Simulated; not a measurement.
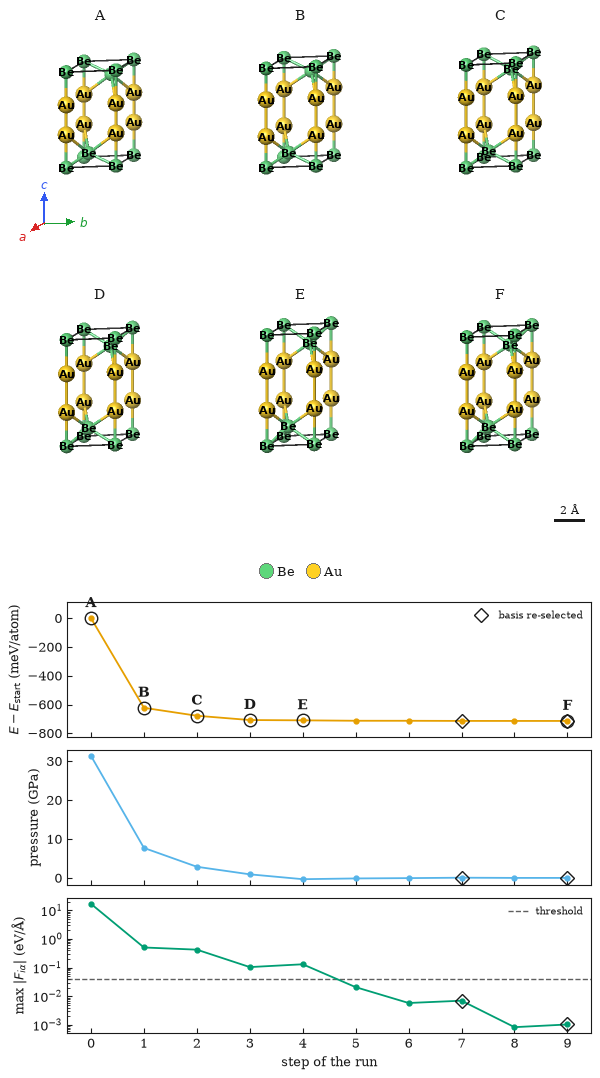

Frames of a relaxation of solid Be3Au2 (a generated structure, set up in P-3m1) (coarse preliminary run), marked on the history of the run. The picture is a ball-and-stick view of the cell of the calculation, seen slightly off an axis.

These are results of DFT PBE, scalar-relativistic, plane waves, PAW, not measurements.

Input
```yaml
crystal:
  lattice:
    - [3.40438796, 0.0, 0.0]
    - [-1.70219398, 2.94828646, 0.0]
    - [0.0, 0.0, 6.6166091]
  atoms:
    - { symbol: Be, position: [0.33333333, 0.66666667, 0.89143136] }
    - { symbol: Be, position: [0.66666667, 0.33333333, 0.10856864] }
    - { symbol: Be, position: [0.0, 0.0, 0.0] }
    - { symbol: Au, position: [0.0, 0.0, 0.34352687] }
    - { symbol: Au, position: [0.0, 0.0, 0.65647313] }
basis:
  ecutwfc: 420
kpoints:
  mp_grid: { grid: [6, 6, 4] }
hamiltonian:
  xc: pbe
scf:
  occupations: { method: gaussian, width: 0.1 }
  lower_state_search: "off"
output:
  forces: true
  stress: true
  eigenvalues: true
relax:
  adjacent_minimum: "off"
  f_tol: 0.04
  max_steps: 70
  cell: { stress_tol: 0.4 }
```

Run as
```bash
dft run input.yaml --threads 1 --pin off --max-ram 2560MiB --backend cpu --events-out ev --progress --plain --runs-dir out
```

Describe the path.

Answer. After 7 accepted moves (9 points after the start) the energy has fallen by 714 meV per atom. Largest force component: 17 eV/Å at the start, 0.001 eV/Å at the end. Pressure: 31.37 GPa at the start and 0.02 GPa at the end. At 2 points the geometry stayed and the basis and grid were re-selected for the new cell (energy shift of 0.9 meV per atom at most each time). The largest moves relative to the cell, 0.26 Å, are those of Be1 and Be2. Be2 goes along +c. By element the largest moves are Be 0.26 Å, Au 0.17 Å. The drawn cell changes as follows: a = b 3.404 → 3.278 Å (−3.7 %), c 6.617 → 7.557 Å (+14.2 %); the volume changes by +5.9 %. Some distances before and after: Au4–Au5 2.071 → 2.706 Å, Be1–Au5 2.506 → 2.324 Å, Be3–Au4 2.273 → 2.426 Å, Be1–Be3 2.093 → 2.177 Å. Bond angles that change, for instance: Be3–Be1–Be3 108.9° → 97.7°, Be3–Be1–Au5 58.4° → 65.1°, Be3–Be1–Au5 125.5° → 129.9°. The space group stays P-3m1 (No. 164). The run took 13 s on 1 thread of AMD EPYC 9R14 (Zen 4) (shared host), peak memory 0.4 GiB. Energy changes below include the shifts from bases selected anew. From step 0 to 1: Au atoms move most (0.20 Å), volume +4.3 %, energy −623 meV per atom. From step 1 to 2: Be atoms move most (0.07 Å), volume +2.3 %, energy −55.3 meV per atom. From step 2 to 3: Be atoms move most (0.11 Å), volume −0.6 %, energy −29.8 meV per atom. From step 3 to 4: Be atoms move most (0.06 Å), volume −1.3 %, energy −2.1 meV per atom. From step 4 to 9: Au atoms move most (0.02 Å), volume +1.3 %, energy −4.2 meV per atom.

| step | E − E(0), meV/atom | largest force component, eV/Å | pressure, GPa | volume, Å³/atom | note |
| --- | --- | --- | --- | --- | --- |
| 0 | 0.00 | 16.8302 | 31.37 | 13.282 |  |
| 1 | -622.87 | 0.5044 | 7.72 | 13.848 |  |
| 2 | -678.17 | 0.4232 | 2.88 | 14.164 |  |
| 3 | -707.95 | 0.1042 | 0.93 | 14.084 |  |
| 4 | -710.03 | 0.1306 | -0.31 | 13.894 |  |
| 5 | -712.97 | 0.0207 | -0.12 | 14.033 |  |
| 6 | -713.11 | 0.0058 | -0.04 | 14.092 |  |
| 7 | -714.04 | 0.0070 | 0.07 | 14.092 | same geometry, new basis |
| 8 | -714.20 | 0.0008 | 0.02 | 14.068 |  |
| 9 | -714.19 | 0.0010 | 0.02 | 14.068 | same geometry, new basis |
